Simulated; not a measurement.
**Geometry relaxation of Na₂ZnSe₂ (part 1 of 2)**

System: Na₂ZnSe₂ (P1, 10 atoms in the cell).
Method: DFT, PBEsol, plane waves, PAW.

The structure was built on a prototype by a generator; it need not be a known phase. The run did not end well.

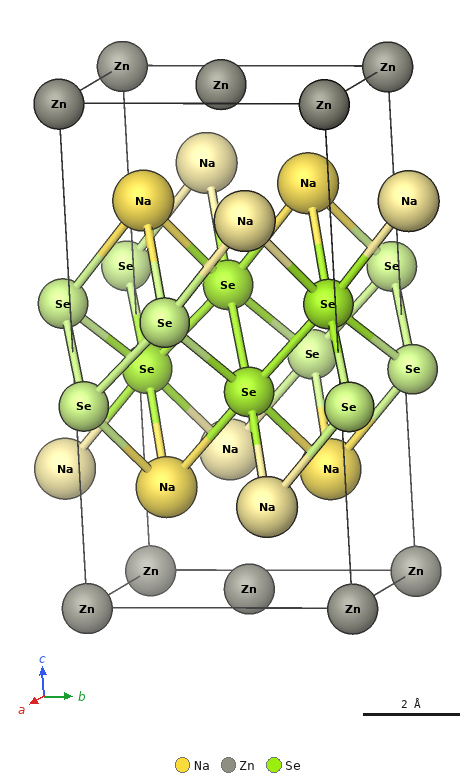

*The starting structure (ball-and-stick view of the cell of the calculation, set on other vectors, seen slightly off an axis; neighbours outside the cell are drawn fainter).*

**Input**
```yaml
crystal:
  lattice:
    - [3.336808967, 2.1438978586, 22.4040378633]
    - [-1.8126211788, 1.0589468385, 11.2254193774]
    - [-0.0833684886, -1.9434644066, 11.1970292814]
  atoms:
    - { symbol: Na, position: [0.2022258952, 0.4102613577, 0.407151353] }
    - { symbol: Na, position: [0.2937720951, 0.5789321392, 0.603829623] }
    - { symbol: Zn, position: [0.0048956989, 0.0128772265, -0.02214404] }
    - { symbol: Se, position: [0.405750921, 0.8083624144, 0.7986349883] }
    - { symbol: Se, position: [0.1005742902, 0.1839784818, 0.194606616] }
    - { symbol: Na, position: [0.7014824455, 0.4019240376, 0.4201657684] }
    - { symbol: Na, position: [0.7958194309, 0.5935795116, 0.5852134579] }
    - { symbol: Zn, position: [0.4931372684, 0.0116954516, 0.0016492866] }
    - { symbol: Se, position: [0.8977840551, 0.7941547624, 0.8306516076] }
    - { symbol: Se, position: [0.6054981482, 0.1888769566, 0.1873034433] }
kpoints:
  mp_grid: { grid: [4, 6, 6] }
hamiltonian:
  xc: pbesol
scf:
  occupations: { method: fermi_dirac, width: 0.05 }
relax:
  f_tol: 0.01
  cell: {}
  max_steps: 120
output:
  write_density: true
  write_potential: true
  elf: true
  volumetric_format: npy
```

Launched with:
```bash
dft run input.yaml --threads 2 --pin off --max-ram 2211MiB --backend cpu --events-out ev --progress --plain --runs-dir out
```

**Log**
```
basis.fft_grid_basis auto: the FFT boxes are laid along the combinations [[1, -2, 0], [0, 1, 0], [0, -1, 1]] of the cell's own vectors, 6.962, 11.420 and 3.465 Å long. The dense box has 48×80×24 points. Along the cell's own vectors, as sized, it would have 160×80×80, 11.11 times as many. basis.fft_grid_basis: typed keeps the cell's own vectors: state it where this run's energies or levels are differenced outside the engine with another run's, or held beside a run that keeps those vectors. Those combinations have planes normal to reciprocal vector 3, as the cell's own vectors have. Each planar average written beside output.write_density, output.write_potential has a row for each plane of the box: 24. The volumetric files lie along those combinations, not along the cell's own vectors: a cube or XSF file states them, and fields.json those of NumPy files.
Engine: dft, x86_64-unknown-linux-gnu
Pseudopotentials: kind: paw
Pseudopotential: Na, paw, valence charge 9, recommended cutoff 420 eV (normal), Na.paw
Pseudopotential: Zn, paw, valence charge 12, recommended cutoff 420 eV (normal), Zn.paw
Pseudopotential: Se, paw, valence charge 16, recommended cutoff 420 eV (normal), Se.paw
Functional definition: PBEsol
  exchange = pbesol_x
  correlation = pbesol_c
Crystal: 10 atoms, lattice volume = 234.769 Å³
Basis set: ecut = 420 eV, 4581 PW (Γ), FFT grids on a1−2a2, a2, −a2+a3, exchange–correlation on 96×160×48 points (8 copies of the dense FFT grid, shifted against one another)
Bands: 75, of which v1, the nominal top of the filled ones, is band 62 counted from 1 (61 counted from 0)
Symmetry: 1 space group operations
Space group: P1 (ITA 1), of the structure as read, at distance tolerance 6.2e-5 Å
k-points: 76 of 144 (time reversal used)
Non-local potential: Na, projectors of the file, l = 0: 3, l = 1: 2, l = 2: 1
Non-local potential: Zn, projectors of the file, l = 0: 2, l = 1: 2, l = 2: 3, l = 3: 1
Non-local potential: Se, projectors of the file, l = 0: 2, l = 1: 2, l = 2: 3, l = 3: 1
PAW form: soft (Blöchl's): semilocal exchange-correlation on the pseudo side does not see the compensation charge
PAW frozen core: Na, regenerated for the run's functional, and the local potential with it (the file was generated under x = pbe(κ = 0.804, μ = 0.2195149727645171), c = pbe(β = 0.06672455060314922))
PAW frozen core: Zn, regenerated for the run's functional, and the local potential with it (the file was generated under x = pbe(κ = 0.804, μ = 0.2195149727645171), c = pbe(β = 0.06672455060314922))
PAW frozen core: Se, regenerated for the run's functional, and the local potential with it (the file was generated under x = pbe(κ = 0.804, μ = 0.2195149727645171), c = pbe(β = 0.06672455060314922))
PAW one-centre angular grid: Na, 110 points (default); XC on 64 Gauss nodes
PAW one-centre angular grid: Zn, 590 points (default); XC on 64 Gauss nodes
PAW one-centre angular grid: Se, 590 points (default); XC on 64 Gauss nodes
Initial density: superposition of atomic densities (neutral atoms: chi_scale 0, normalization atom), corrected by the library's trained network
Initial wavefunctions: pseudopotential atomic-orbital guess
Functional: x = pbesol(κ = 0.804, μ = 0.12345679012345678), c = pbesol(β = 0.046)
SCF iter   1: F=—  HF=-34161.047366 eV  |F-HF|=—  |Δ(HF+E_count)|=         —  Δρ=3.28e-3  dr2=8.70e-2  ethr=1.77e-3  ⟨swp⟩=6.2  Hψ=20495  notcnv=0  defer=62
preconditioner: auto → Kerker (q_TF=auto, 2.453 Å⁻¹)  [metal: Δε(μ)=0.010 eV  Ē_g=9.180 eV  σ=0.050 eV  W_gap=0.05  n_scr=62 (ndim 8)  ℏωp=17.5 eV  f_vac=0.000  D(μ)=5.96/eV (n_scr^D=40)]
SCF iter   2: F=—  HF=-34161.034281 eV  |F-HF|=—  |Δ(HF+E_count)|=   1.31e-2  Δρ=1.79e-3  dr2=4.53e-2  ethr=7.01e-5  ⟨swp⟩=1.0  Hψ=6613  notcnv=0  defer=187
SCF iter   3: F=—  HF=-34161.029301 eV  |F-HF|=—  |Δ(HF+E_count)|=   4.98e-3  Δρ=5.82e-4  dr2=5.34e-3  ethr=3.65e-5  ⟨swp⟩=2.0  Hψ=6412  notcnv=0  defer=187
SCF iter   4: F=—  HF=-34161.028529 eV  |F-HF|=—  |Δ(HF+E_count)|=   7.72e-4  Δρ=2.78e-4  dr2=6.04e-4  ethr=4.31e-6  ⟨swp⟩=2.0  Hψ=6303  notcnv=0  defer=187
SCF iter   5: F=—  HF=-34161.028458 eV  |F-HF|=—  |Δ(HF+E_count)|=   7.04e-5  Δρ=2.33e-4  dr2=1.41e-4  ethr=4.87e-7  ⟨swp⟩=2.0  Hψ=9781  notcnv=0  defer=187
SCF iter   6: F=—  HF=-34161.028393 eV  |F-HF|=—  |Δ(HF+E_count)|=   6.50e-5  Δρ=1.10e-4  dr2=2.93e-5  ethr=1.13e-7  ⟨swp⟩=2.5  Hψ=9159  notcnv=0  defer=187
SCF iter   7: F=—  HF=-34161.028433 eV  |F-HF|=—  |Δ(HF+E_count)|=   3.97e-5  Δρ=3.99e-5  dr2=1.08e-5  ethr=2.36e-8  ⟨swp⟩=2.0  Hψ=6660  notcnv=0  defer=187
SCF iter   8: F=—  HF=-34161.028431 eV  |F-HF|=—  |Δ(HF+E_count)|=   2.28e-6  Δρ=1.33e-5  dr2=2.18e-6  ethr=8.73e-9  ⟨swp⟩=2.0  Hψ=7110  notcnv=0  defer=187
SCF iter   9: F=—  HF=-34161.028430 eV  |F-HF|=—  |Δ(HF+E_count)|=   3.46e-7  Δρ=4.53e-6  dr2=2.88e-7  ethr=1.76e-9  ⟨swp⟩=2.0  Hψ=5788  notcnv=0  defer=187
SCF iter  10: F=-34161.028430 eV  HF=-34161.028430 eV  |F-HF|=4.74e-8  |Δ(HF+E_count)|=   4.11e-8  Δρ=2.64e-6  dr2=4.34e-8  ethr=8.06e-11  ⟨swp⟩=7.0  Hψ=33465  notcnv=0
SCF 1 converged in 10 iterations: F = -34161.028430 eV  dr2 = 4.34e-8
  greatest PAW one-centre occupation: 1.000 electrons in one spin orbital (limit 2), on the Se atom at site 8 (counted from 0), in its partial waves of l = 2
relax step   1: F+E_penalty+E_count = -34161.02843030 eV  Δ(F+E_penalty+E_count) = +0.000e0 eV  max|allowed force component| = 4.161e-1 eV/Å  Δτ_max = 0.0000 Å  P = +0.489 GPa  Ω = 234.769 Å³  (10 SCF iters, dr2 threshold 1.00e-7 eV, accepted)
Crystal: 10 atoms, lattice volume = 236.142 Å³
Basis set: ecut = 420 eV, 4601 PW (Γ), FFT grids on a1−2a2, a2, −a2+a3, exchange–correlation on 96×160×48 points (8 copies of the dense FFT grid, shifted against one another)
Initial density: handed on by an earlier stage of this run
Initial wavefunctions: those handed on with the density
iter 1 solved again at ethr=2.11e-4 eV; its pass at ethr=3.10e-3 eV (dr2=2.62e-1 eV) is discarded
SCF iter   1: F=—  HF=-34161.135214 eV  |F-HF|=—  |Δ(HF+E_count)|=         —  Δρ=7.19e-3  dr2=2.58e-1  ethr=2.11e-4  ⟨swp⟩=2.0  Hψ=23553  notcnv=0
preconditioner: auto → Kerker (q_TF=auto, 2.451 Å⁻¹)  [metal: Δε(μ)=0.001 eV  Ē_g=9.124 eV  σ=0.050 eV  W_gap=0.00  n_scr=62 (ndim 8)  ℏωp=17.4 eV  f_vac=0.000  D(μ)=6.02/eV (n_scr^D=40)]
SCF iter   2: F=—  HF=-34161.102554 eV  |F-HF|=—  |Δ(HF+E_count)|=   3.27e-2  Δρ=3.94e-3  dr2=1.14e-1  ethr=2.08e-4  ⟨swp⟩=2.0  Hψ=6542  notcnv=0
SCF iter   3: F=—  HF=-34161.083488 eV  |F-HF|=—  |Δ(HF+E_count)|=   1.91e-2  Δρ=1.05e-3  dr2=8.92e-3  ethr=9.16e-5  ⟨swp⟩=2.2  Hψ=7651  notcnv=0  defer=1
SCF iter   4: F=—  HF=-34161.084113 eV  |F-HF|=—  |Δ(HF+E_count)|=   6.26e-4  Δρ=1.44e-3  dr2=3.72e-3  ethr=7.20e-6  ⟨swp⟩=2.0  Hψ=7781  notcnv=0  defer=1
SCF iter   5: F=—  HF=-34161.082009 eV  |F-HF|=—  |Δ(HF+E_count)|=   2.10e-3  Δρ=2.29e-4  dr2=4.38e-4  ethr=3.00e-6  ⟨swp⟩=2.0  Hψ=7560  notcnv=0  defer=1
SCF iter   6: F=—  HF=-34161.082034 eV  |F-HF|=—  |Δ(HF+E_count)|=   2.56e-5  Δρ=1.24e-4  dr2=7.21e-5  ethr=3.54e-7  ⟨swp⟩=2.0  Hψ=7477  notcnv=0  defer=2
SCF iter   7: F=—  HF=-34161.082020 eV  |F-HF|=—  |Δ(HF+E_count)|=   1.49e-5  Δρ=3.25e-5  dr2=1.81e-5  ethr=5.82e-8  ⟨swp⟩=2.0  Hψ=8934  notcnv=0  defer=2
SCF iter   8: F=—  HF=-34161.082017 eV  |F-HF|=—  |Δ(HF+E_count)|=   2.51e-6  Δρ=2.31e-5  dr2=7.44e-6  ethr=1.46e-8  ⟨swp⟩=2.0  Hψ=9231  notcnv=0  defer=2
SCF iter   9: F=-34161.082015 eV  HF=-34161.082016 eV  |F-HF|=8.15e-7  |Δ(HF+E_count)|=   1.09e-6  Δρ=9.69e-6  dr2=8.81e-7  ethr=8.06e-10  ⟨swp⟩=6.2  Hψ=39195  notcnv=0
SCF 2 converged in 9 iterations: F = -34161.082015 eV  dr2 = 8.81e-7
[... from here on the iterations of each SCF are left out, up to the last one ...]
relax step   2: F+E_penalty+E_count = -34161.08201522 eV  Δ(F+E_penalty+E_count) = -5.358e-2 eV  max|allowed force component| = 3.898e-1 eV/Å  Δτ_max = 0.0873 Å  P = -0.382 GPa  Ω = 236.142 Å³  energy of the carried Pulay correction = -1.309e-4 eV  (9 SCF iters, dr2 threshold 1.00e-6 eV, accepted)
Crystal: 10 atoms, lattice volume = 237.158 Å³
Basis set: ecut = 420 eV, 4617 PW (Γ), FFT grids on a1−2a2, a2, −a2+a3, exchange–correlation on 96×160×48 points (8 copies of the dense FFT grid, shifted against one another)
preconditioner: auto → Kerker (q_TF=auto, 2.449 Å⁻¹)  [metal: Δε(μ)=0.005 eV  Ē_g=9.114 eV  σ=0.050 eV  W_gap=0.03  n_scr=62 (ndim 8)  ℏωp=17.4 eV  f_vac=0.000  D(μ)=5.53/eV (n_scr^D=26)]
SCF 3 converged in 10 iterations: F = -34161.185424 eV  dr2 = 2.73e-7
relax step   3: F+E_penalty+E_count = -34161.18542439 eV  Δ(F+E_penalty+E_count) = -1.034e-1 eV  max|allowed force component| = 6.108e-1 eV/Å  Δτ_max = 0.1137 Å  P = -0.495 GPa  Ω = 237.158 Å³  energy of the carried Pulay correction = -2.274e-4 eV  (10 SCF iters, dr2 threshold 1.00e-6 eV, accepted)
Crystal: 10 atoms, lattice volume = 239.340 Å³
Basis set: ecut = 420 eV, 4641 PW (Γ), FFT grids on a1−2a2, a2, −a2+a3, exchange–correlation on 96×160×48 points (8 copies of the dense FFT grid, shifted against one another)
preconditioner: auto → Kerker (q_TF=auto, 2.445 Å⁻¹)  [metal: Δε(μ)=0.006 eV  Ē_g=9.115 eV  σ=0.050 eV  W_gap=0.03  n_scr=64 (ndim 8)  ℏωp=17.3 eV  f_vac=0.000  D(μ)=4.35/eV (n_scr^D=20)]
SCF 4 converged in 11 iterations: F = -34161.436869 eV  dr2 = 2.62e-7
relax step   4: F+E_penalty+E_count = -34161.43686937 eV  Δ(F+E_penalty+E_count) = -2.514e-1 eV  max|allowed force component| = 7.581e-1 eV/Å  Δτ_max = 0.1827 Å  P = -0.664 GPa  Ω = 239.340 Å³  energy of the carried Pulay correction = -4.331e-4 eV  (11 SCF iters, dr2 threshold 1.00e-6 eV, accepted)
Crystal: 10 atoms, lattice volume = 241.867 Å³
Basis set: ecut = 420 eV, 4689 PW (Γ), FFT grids on a1−2a2, a2, −a2+a3, exchange–correlation on 96×160×48 points (8 copies of the dense FFT grid, shifted against one another)
preconditioner: auto → Kerker (q_TF=auto, 2.441 Å⁻¹)  [metal: Δε(μ)=0.015 eV  Ē_g=9.137 eV  σ=0.050 eV  W_gap=0.08  n_scr=64 (ndim 8)  ℏωp=17.2 eV  f_vac=0.000  D(μ)=3.63/eV (n_scr^D=14)]
SCF 5 converged in 11 iterations: F = -34161.749294 eV  dr2 = 8.71e-7
relax step   5: F+E_penalty+E_count = -34161.74929419 eV  Δ(F+E_penalty+E_count) = -3.124e-1 eV  max|allowed force component| = 6.214e-1 eV/Å  Δτ_max = 0.1948 Å  P = -0.739 GPa  Ω = 241.867 Å³  energy of the carried Pulay correction = -6.691e-4 eV  (11 SCF iters, dr2 threshold 1.00e-6 eV, accepted)
Crystal: 10 atoms, lattice volume = 243.241 Å³
Basis set: ecut = 420 eV, 4741 PW (Γ), FFT grids on a1−2a2, a2, −a2+a3, exchange–correlation on 96×160×48 points (8 copies of the dense FFT grid, shifted against one another)
preconditioner: auto → Kerker (q_TF=auto, 2.438 Å⁻¹)  [metal: Δε(μ)=0.023 eV  Ē_g=9.177 eV  σ=0.050 eV  W_gap=0.11  n_scr=62 (ndim 8)  ℏωp=17.2 eV  f_vac=0.001  D(μ)=3.93/eV (n_scr^D=14)]
SCF 6 converged in 11 iterations: F = -34162.023064 eV  dr2 = 6.68e-7
relax step   6: F+E_penalty+E_count = -34162.02306379 eV  Δ(F+E_penalty+E_count) = -2.738e-1 eV  max|allowed force component| = 4.379e-1 eV/Å  Δτ_max = 0.1629 Å  P = -0.658 GPa  Ω = 243.241 Å³  energy of the carried Pulay correction = -7.963e-4 eV  (11 SCF iters, dr2 threshold 1.00e-6 eV, accepted)
Crystal: 10 atoms, lattice volume = 243.884 Å³
Basis set: ecut = 420 eV, 4779 PW (Γ), FFT grids on a1−2a2, a2, −a2+a3, exchange–correlation on 96×160×48 points (8 copies of the dense FFT grid, shifted against one another)
preconditioner: auto → Kerker (q_TF=auto, 2.437 Å⁻¹)  [metal: Δε(μ)=0.007 eV  Ē_g=9.276 eV  σ=0.050 eV  W_gap=0.03  n_scr=62 (ndim 8)  ℏωp=17.1 eV  f_vac=0.004  D(μ)=4.49/eV (n_scr^D=20)]
SCF 7 converged in 12 iterations: F = -34162.419193 eV  dr2 = 3.97e-7
  Residual-converged pass: ⟨swp⟩=1.0  Hψ=6007  notcnv=0  max |occ|·‖R‖ = 7.1e-9 eV (tolerance 1.0e-8 eV)  dr2=3.97e-7  dr2_onsite=2.58e-8  max |Δocc| = 2.8e-11
relax step   7: F+E_penalty+E_count = -34162.41919346 eV  Δ(F+E_penalty+E_count) = -3.961e-1 eV  max|allowed force component| = 4.777e-1 eV/Å  Δτ_max = 0.1949 Å  P = -0.204 GPa  Ω = 243.884 Å³  energy of the carried Pulay correction = -8.555e-4 eV  (12 SCF iters, dr2 threshold 1.00e-6 eV, accepted)
Crystal: 10 atoms, lattice volume = 243.574 Å³
Basis set: ecut = 420 eV, 4783 PW (Γ), FFT grids on a1−2a2, a2, −a2+a3, exchange–correlation on 96×160×48 points (8 copies of the dense FFT grid, shifted against one another)
preconditioner: auto → Kerker (q_TF=auto, 2.438 Å⁻¹)  [metal: Δε(μ)=0.004 eV  Ē_g=9.412 eV  σ=0.050 eV  W_gap=0.02  n_scr=60 (ndim 8)  ℏωp=17.2 eV  f_vac=0.010  D(μ)=4.45/eV (n_scr^D=20)]
SCF 8 converged in 11 iterations: F = -34162.856397 eV  dr2 = 3.02e-7
relax step   8: F+E_penalty+E_count = -34162.85639688 eV  Δ(F+E_penalty+E_count) = -4.372e-1 eV  max|allowed force component| = 4.016e-1 eV/Å  Δτ_max = 0.1949 Å  P = +0.455 GPa  Ω = 243.574 Å³  energy of the carried Pulay correction = -8.270e-4 eV  (11 SCF iters, dr2 threshold 1.00e-6 eV, accepted)
Crystal: 10 atoms, lattice volume = 243.011 Å³
Basis set: ecut = 420 eV, 4791 PW (Γ), FFT grids on a1−2a2, a2, −a2+a3, exchange–correlation on 96×160×48 points (8 copies of the dense FFT grid, shifted against one another)
preconditioner: auto → LDOS  [metal: Δε(μ)=0.023 eV  Ē_g=9.512 eV  σ=0.050 eV  W_gap=0.11  n_scr=60 (ndim 8)  ℏωp=17.2 eV  f_vac=0.018  D(μ)=2.42/eV (n_scr^D=10)  β→1.0]
SCF 9 converged in 10 iterations: F = -34163.212356 eV  dr2 = 2.02e-7
  Residual-converged pass: ⟨swp⟩=1.1  Hψ=6008  notcnv=0  max |occ|·‖R‖ = 7.0e-9 eV (tolerance 1.0e-8 eV)  dr2=2.02e-7  dr2_onsite=1.91e-8  max |Δocc| = 4.6e-13
relax step   9: F+E_penalty+E_count = -34163.21235633 eV  Δ(F+E_penalty+E_count) = -3.560e-1 eV  max|allowed force component| = 5.573e-1 eV/Å  Δτ_max = 0.1948 Å  P = +1.083 GPa  Ω = 243.011 Å³  energy of the carried Pulay correction = -7.750e-4 eV  (10 SCF iters, dr2 threshold 1.00e-6 eV, accepted)
Crystal: 10 atoms, lattice volume = 243.254 Å³
iter 1 solved again at ethr=1.04e-3 eV; its pass at ethr=3.10e-3 eV (dr2=1.29e0 eV) is discarded
SCF iter   1: F=—  HF=-34163.757929 eV  |F-HF|=—  |Δ(HF+E_count)|=         —  Δρ=1.15e-2  dr2=1.29e0  ethr=1.04e-3  ⟨swp⟩=2.4  Hψ=33687  notcnv=0
preconditioner: auto → LDOS  [metal: Δε(μ)=0.030 eV  Ē_g=9.507 eV  σ=0.050 eV  W_gap=0.15  n_scr=64 (ndim 8)  ℏωp=17.2 eV  f_vac=0.027  D(μ)=1.91/eV (n_scr^D=6)  β→1.0]
SCF iter   2: F=—  HF=-34163.808511 eV  |F-HF|=—  |Δ(HF+E_count)|=   5.06e-2  Δρ=1.04e-2  dr2=1.98e0  ethr=1.04e-3  ⟨swp⟩=4.9  Hψ=12077  notcnv=0  defer=122
SCF iter   3: F=—  HF=-34163.573203 eV  |F-HF|=—  |Δ(HF+E_count)|=   2.35e-1  Δρ=1.80e-3  dr2=1.86e-2  ethr=1.04e-3  ⟨swp⟩=3.0  Hψ=7824  notcnv=0  defer=436
SCF iter   4: F=—  HF=-34163.576629 eV  |F-HF|=—  |Δ(HF+E_count)|=   3.43e-3  Δρ=9.05e-4  dr2=4.28e-3  ethr=1.50e-5  ⟨swp⟩=3.1  Hψ=9251  notcnv=0  defer=440
SCF iter   5: F=—  HF=-34163.575626 eV  |F-HF|=—  |Δ(HF+E_count)|=   1.00e-3  Δρ=2.84e-4  dr2=2.85e-4  ethr=3.45e-6  ⟨swp⟩=2.0  Hψ=8074  notcnv=0  defer=440
SCF iter   6: F=—  HF=-34163.575710 eV  |F-HF|=—  |Δ(HF+E_count)|=   8.42e-5  Δρ=3.03e-4  dr2=1.56e-4  ethr=2.30e-7  ⟨swp⟩=3.0  Hψ=10218  notcnv=0  defer=440
SCF iter   7: F=—  HF=-34163.575644 eV  |F-HF|=—  |Δ(HF+E_count)|=   6.60e-5  Δρ=7.30e-5  dr2=2.04e-5  ethr=1.26e-7  ⟨swp⟩=3.0  Hψ=8292  notcnv=0  defer=440
SCF iter   8: F=—  HF=-34163.575639 eV  |F-HF|=—  |Δ(HF+E_count)|=   4.75e-6  Δρ=2.27e-5  dr2=2.93e-6  ethr=1.65e-8  ⟨swp⟩=2.8  Hψ=9457  notcnv=0  defer=440
SCF iter   9: F=-34163.575639 eV  HF=-34163.575639 eV  |F-HF|=5.01e-7  |Δ(HF+E_count)|=   3.13e-7  Δρ=9.34e-6  dr2=5.93e-7  ethr=8.06e-10  ⟨swp⟩=12.0  Hψ=60960  notcnv=0
SCF 10 converged in 9 iterations: F = -34163.575639 eV  dr2 = 5.93e-7
relax step  10: F+E_penalty+E_count = -34163.57563855 eV  Δ(F+E_penalty+E_count) = -3.633e-1 eV  max|allowed force component| = 7.539e-1 eV/Å  Δτ_max = 0.1949 Å  P = +0.890 GPa  Ω = 243.254 Å³  energy of the carried Pulay correction = -7.975e-4 eV  (9 SCF iters, dr2 threshold 1.00e-6 eV, accepted)
Crystal: 10 atoms, lattice volume = 243.551 Å³
Basis set: ecut = 420 eV, 4785 PW (Γ), FFT grids on a1−2a2, a2, −a2+a3, exchange–correlation on 96×160×48 points (8 copies of the dense FFT grid, shifted against one another)
iter 1 solved again at ethr=4.35e-4 eV; its pass at ethr=3.10e-3 eV (dr2=5.39e-1 eV) is discarded
SCF iter   1: F=—  HF=-34164.064289 eV  |F-HF|=—  |Δ(HF+E_count)|=         —  Δρ=9.10e-3  dr2=5.37e-1  ethr=4.35e-4  ⟨swp⟩=3.0  Hψ=29960  notcnv=0
preconditioner: auto → LDOS  [metal: Δε(μ)=0.053 eV  Ē_g=9.517 eV  σ=0.050 eV  W_gap=0.26  n_scr=64 (ndim 8)  ℏωp=17.2 eV  f_vac=0.029  D(μ)=1.71/eV (n_scr^D=4)  β→1.0]
SCF iter   2: F=—  HF=-34164.086948 eV  |F-HF|=—  |Δ(HF+E_count)|=   2.27e-2  Δρ=6.97e-3  dr2=6.40e-1  ethr=4.33e-4  ⟨swp⟩=5.4  Hψ=12426  notcnv=0  defer=22
```

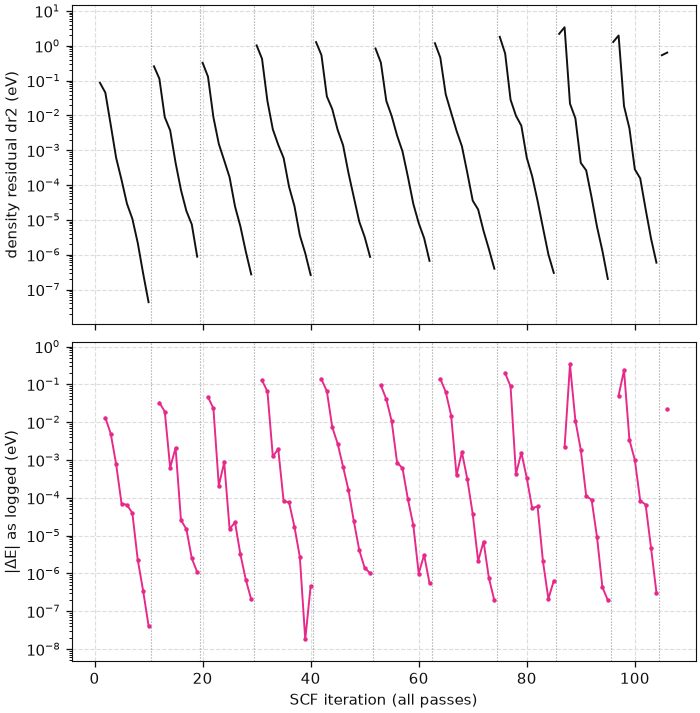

*Convergence of the self-consistent field: density residual dr2 and size of the energy change against the SCF iteration. Dotted lines part the SCF passes that the log prints in full.*

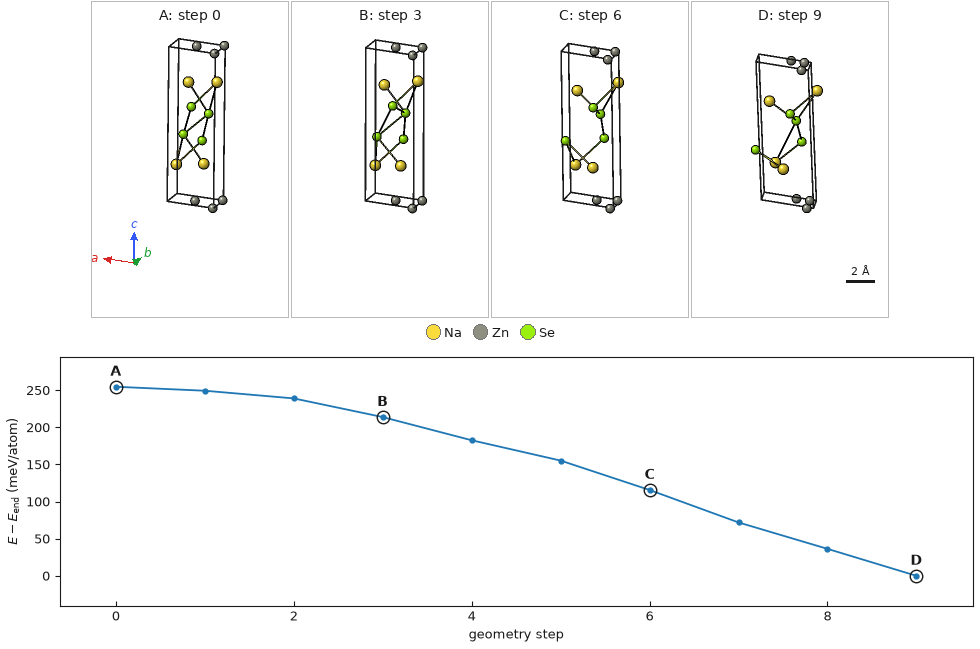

*Frames of the relaxation (ball-and-stick view of the cell of the calculation, set on other vectors, seen at an oblique angle) above the curves, on which the letters mark them (the first geometry is step 0 here and step 1 in the log).*

The PBEsol relaxation behind this (10 atoms in its input) was stopped at its time limit after 25 min of wall time on 2 threads of Intel Xeon at 2.5 GHz (Skylake/Cascade Lake), with a peak memory of 1.2 GiB. The host was shared with other jobs. The program was a development build.
